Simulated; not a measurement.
# TiF4: geometry relaxation

The run: geometry relaxation of TiF4, SMILES [F][Ti]([F])([F])[F]. Method and program: HF/3-21G, RHF.

The geometry comes from this level: PBE0-D4/def2-TZVP. Figures and captions count atoms from 1; the log counts them from 0 in places.

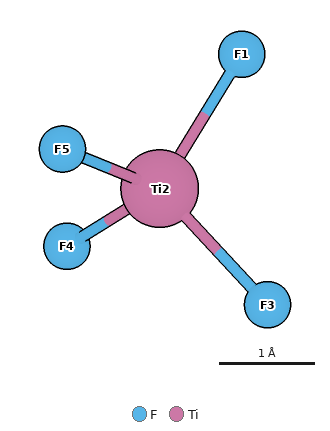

Figure 1. The input geometry (ball-and-stick view, seen at a tilt; atoms are numbered from 1 in the order of the input). Sticks mark near contacts. Bond lengths as drawn: F–Ti 1.74 Å.

## Input
```yaml
crystal:
  periodic: [false, false, false]
  atoms:
    - {symbol: F, position_ang: [0.175050, -0.756690, 1.556510]}
    - {symbol: Ti, position_ang: [-0.000010, 0.000040, 0.000020]}
    - {symbol: F, position_ang: [-1.250130, 1.207040, 0.079520]}
    - {symbol: F, position_ang: [-0.427660, -1.200750, -1.183680]}
    - {symbol: F, position_ang: [1.502740, 0.750380, -0.452370]}
basis:
  gaussian:
    orbitals: 3-21G.json
magnetization:
  spin_polarized: false
  initial_magnetization: 0
hamiltonian:
  xc: hf
relax:
  f_tol: 0.002
output: {orbitals: {seedname: orbitals}}
```

Launch command:
```bash
dft run molecule.yaml --threads 1 --pin off --max-ram 3480MiB --events-out events.jsonl --progress --plain --runs-dir runs
```

## What the program printed
```
The last accepted step is kept in runs//last_step.txt (removed where the run ends without a failure and the disk answers)
Functional definition: HF
  name "HF"
  exchange = exact_x
  correlation = 0
690 factors; integrals over basis functions are off by at most 9.5e-5 eV
mean field evaluation 1: about -33739.1105 eV, gradient 6.7e1 eV
mean field evaluation 2: about -33739.1776 eV, gradient 6.7e1 eV
mean field evaluation 4: about -33748.4355 eV, gradient 3.4e0 eV
mean field evaluation 8: about -33748.4830 eV, gradient 8.8e-2 eV
mean field -33748.48304790 eV, -1240.2338764669 hartree, gradient 2.1e-5 eV, S^2 0.000000; 0 other end points of the search recorded, 0 dependent functions left out
the calculation of the forces begins
reference -33748.48304790 eV, -1240.2338764669 hartree; 29, 29 occupied and 36, 36 virtual orbitals, 690 factors
relax step   1: F+E_penalty+E_count = -33748.48304790 eV  Δ(F+E_penalty+E_count) = +0.000e0 eV  max|allowed force component| = 8.356e-1 eV/Å  Δτ_max = 0.0000 Å  (37 SCF iters, accepted)
these checks for a lower state are left out or cut short: starts, cluster_reference, orbital_swaps, neighbouring_geometries, increment
690 factors; integrals over basis functions are off by at most 9.2e-5 eV
mean field evaluation 16: about -33748.3695 eV, gradient 1.1e-2 eV
mean field -33748.52031176 eV, -1240.2352458886 hartree, gradient 1.6e-5 eV, S^2 0.000000; 0 other end points of the search recorded, 0 dependent functions left out
the calculation of the forces begins
reference -33748.52031176 eV, -1240.2352458886 hartree; 29, 29 occupied and 36, 36 virtual orbitals, 690 factors
relax step   2: F+E_penalty+E_count = -33748.52031176 eV  Δ(F+E_penalty+E_count) = -3.726e-2 eV  max|allowed force component| = 1.292e-1 eV/Å  Δτ_max = 0.0171 Å  (38 SCF iters, accepted)
these checks for a lower state are left out or cut short: starts, cluster_reference, orbital_swaps, neighbouring_geometries, increment
690 factors; integrals over basis functions are off by at most 9.2e-5 eV
mean field evaluation 32: about -33748.5212 eV, gradient 1.6e-5 eV
mean field -33748.52117009 eV, -1240.2352774314 hartree, gradient 1.6e-5 eV, S^2 0.000000; 0 other end points of the search recorded, 0 dependent functions left out
the calculation of the forces begins
reference -33748.52117009 eV, -1240.2352774314 hartree; 29, 29 occupied and 36, 36 virtual orbitals, 690 factors
relax step   3: F+E_penalty+E_count = -33748.52117009 eV  Δ(F+E_penalty+E_count) = -8.583e-4 eV  max|allowed force component| = 2.841e-3 eV/Å  Δτ_max = 0.0030 Å  (37 SCF iters, accepted)
these checks for a lower state are left out or cut short: starts, cluster_reference, orbital_swaps, neighbouring_geometries, increment
690 factors; integrals over basis functions are off by at most 9.2e-5 eV
mean field -33748.52117050 eV, -1240.2352774467 hartree, gradient 1.6e-5 eV, S^2 0.000000; 0 other end points of the search recorded, 0 dependent functions left out
the calculation of the forces begins
reference -33748.52117050 eV, -1240.2352774467 hartree; 29, 29 occupied and 36, 36 virtual orbitals, 690 factors
relax step   4: F+E_penalty+E_count = -33748.52117050 eV  Δ(F+E_penalty+E_count) = -4.173e-7 eV  max|allowed force component| = 2.583e-4 eV/Å  Δτ_max = 0.0001 Å  (36 SCF iters, accepted)
```

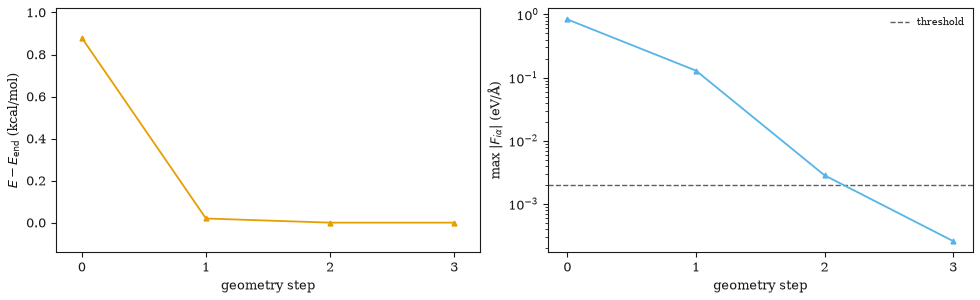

Figure 2. Progress of the relaxation, step by step (the first geometry is step 0 here and step 1 in the log).

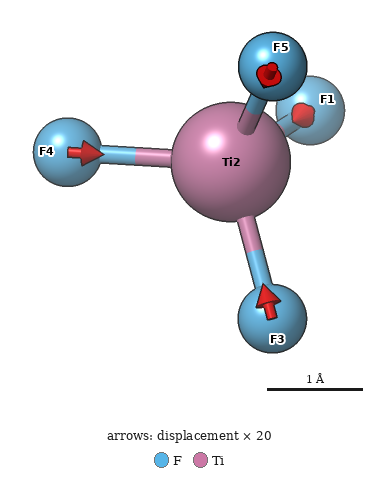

Figure 3. The starting structure with the displacements as red arrows, magnified 20 times (ball-and-stick view, seen at a tilt). The two geometries are laid on each other by the best rigid fit. The largest moves after the best rigid fit, 0.020 Å, are those of F1, F3, F4 and F5. Ti stays in place. Distances before and after: F1–Ti2 1.740 → 1.719 Å. After 3 geometry steps the energy has fallen by 0.88 kcal/mol. Largest force component: 0.84 eV/Å at the start, 0.00026 eV/Å at the end. (Atoms are counted from 1 in the order of the input.)

```
690 factors; integrals over basis functions are off by at most 9.2e-5 eV
mean field -33748.52117050 eV, -1240.2352774467 hartree, gradient 1.6e-5 eV, S^2 0.000000; 1 other end points of the search recorded, 0 dependent functions left out
the calculation of the forces begins
reference -33748.52117050 eV, -1240.2352774467 hartree; 29, 29 occupied and 36, 36 virtual orbitals, 690 factors
Total energy: -33748.52117050 eV, -1240.2352774467 hartree
Atom 0 at     0.173094    -0.747971     1.538548 Å, force    -0.000001     0.000110    -0.000258 eV/Å
Atom 1 at    -0.000002     0.000005     0.000001 Å, force     0.000001    -0.000006    -0.000004 eV/Å
Atom 2 at    -1.235672     1.193115     0.078531 Å, force     0.000206    -0.000191    -0.000045 eV/Å
Atom 3 at    -0.422836    -1.186930    -1.170023 Å, force     0.000034     0.000187     0.000201 eV/Å
Atom 4 at     1.485406     0.741801    -0.447056 Å, force    -0.000241    -0.000100     0.000106 eV/Å
Dipole moment:    -0.000001     0.000002     0.000001 e Å
```

## Trajectory as extended XYZ (Å, eV, eV/Å), 4 frames, from step=1 to step=4
```
5
Properties=species:S:1:pos:R:3:forces:R:3 step=1 energy=-33748.48305
F     0.1751   -0.7567    1.5565   -0.0938   0.4063  -0.8356
Ti    0.0000    0.0000    0.0000   -0.0002  -0.0004  -0.0001
F    -1.2501    1.2070    0.0795    0.6713  -0.6480  -0.0429
F    -0.4277   -1.2007   -1.1837    0.2292   0.6445   0.6354
F     1.5027    0.7504   -0.4524   -0.8065  -0.4024   0.2431
5
Properties=species:S:1:pos:R:3:forces:R:3 step=2 energy=-33748.52031
F     0.1734   -0.7493    1.5412   -0.0144   0.0628  -0.1292
Ti    0.0000    0.0000    0.0000    0.0000  -0.0001   0.0000
F    -1.2378    1.1952    0.0787    0.1038  -0.1002  -0.0067
F    -0.4235   -1.1890   -1.1720    0.0353   0.0996   0.0982
F     1.4880    0.7430   -0.4479   -0.1246  -0.0621   0.0377
5
Properties=species:S:1:pos:R:3:forces:R:3 step=3 energy=-33748.52117
F     0.1731   -0.7479    1.5385    0.0004  -0.0014   0.0028
Ti    0.0000    0.0000    0.0000    0.0000  -0.0001   0.0000
F    -1.2356    1.1931    0.0785   -0.0023   0.0022   0.0001
F    -0.4228   -1.1869   -1.1700   -0.0009  -0.0022  -0.0022
F     1.4853    0.7418   -0.4471    0.0027   0.0015  -0.0007
5
Properties=species:S:1:pos:R:3:forces:R:3 step=4 energy=-33748.52117
F     0.1731   -0.7480    1.5385    0.0000   0.0001  -0.0003
Ti    0.0000    0.0000    0.0000    0.0000   0.0000   0.0000
F    -1.2357    1.1931    0.0785    0.0002  -0.0002   0.0000
F    -0.4228   -1.1869   -1.1700    0.0000   0.0002   0.0002
F     1.4854    0.7418   -0.4471   -0.0002  -0.0001   0.0001
```

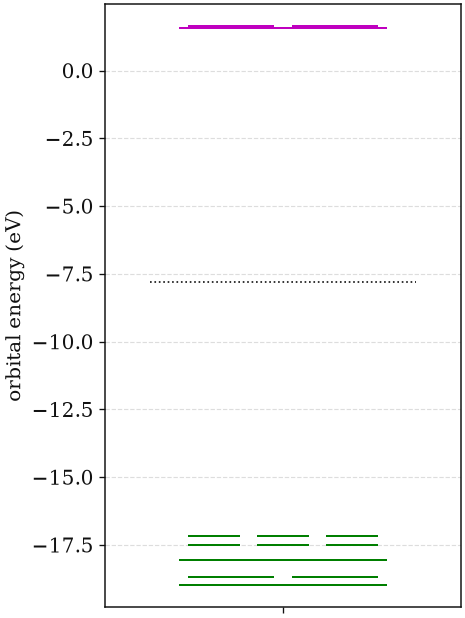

Figure 4. Orbital energies near the frontier; the dotted line parts filled from empty levels, and levels within 0.02 eV of each other stand side by side. Highest filled −17.18 eV, lowest empty 1.58 eV, 18.76 eV apart.

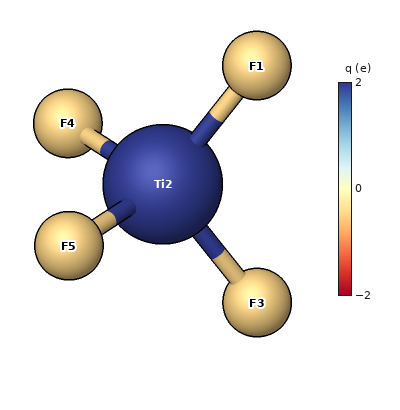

Figure 5. Mulliken charges, as the colour of each atom (ball-and-stick view, seen at a tilt; atoms are numbered from 1 in the order of the input; Mulliken charges depend strongly on the basis). By element: F −0.48 and Ti +1.92 e.

## Results in brief

```tsv
quantity	value
outcome	converged
total energy	−1240.235277 hartree
basis functions	65
largest force	0.000 eV/Å
SCF solution under orbital rotations	stable
HOMO	−17.18 eV
LUMO	1.58 eV
dipole moment	0.00 D
hardware	1 thread of Arm Neoverse V2, 24 GiB of memory available, shared host
wall time	3.9 s
peak memory	0.12 GiB
```
